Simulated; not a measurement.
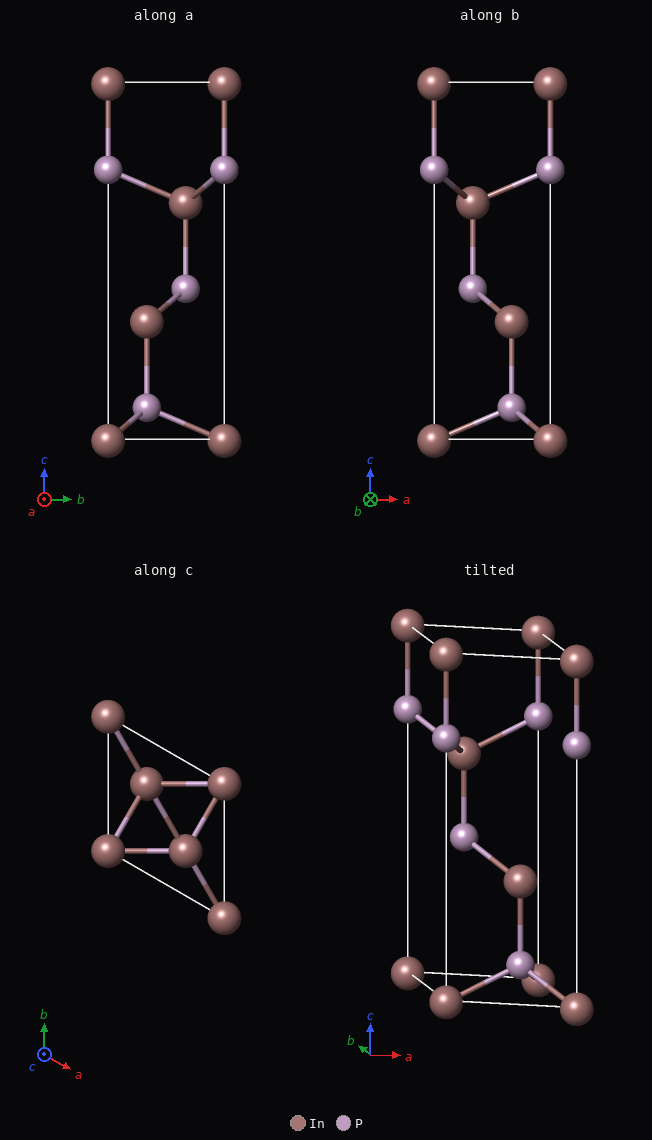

The image is a ball-and-stick drawing of a crystal, viewed along the a axis, along the b axis, along the c axis and slightly off an axis. One conventional unit cell is framed, with atoms on its boundary repeated.

Lattice parameters: a = 3.968 Å, b = 3.968 Å, c = 10.550 Å, α = 90.00°, β = 90.00°, γ = 120.00°. Put a along x and b in the xy plane.

### Put the structure into a POSCAR file, with free fractional coordinates to two decimals.

```
In P
1.0
     3.968    0.000    0.000
    -1.984    3.437    0.000
     0.000    0.000   10.550
In P
3 3
Direct
  0.6667 0.3333 0.33
  0.3333 0.6667 0.66
  0.00 0.00 0.00
  0.6667 0.3333 0.09
  0.3333 0.6667 0.42
  0.00 0.00 0.75
```

The initial geometry was a structure type filled with these elements by a generator (whether the compound takes this form wasn't checked). Earlier steps of the study may have refined or changed the cell and positions. It was run through an electronic-structure code as a DFT input.

Time and hardware: the run behind this (2 atoms in its input) needed 58 s of wall time on 4 threads of Intel Xeon at 2.5 GHz (Skylake/Cascade Lake), with a peak memory of 0.76 GiB. The host was shared, and the program was a development build.
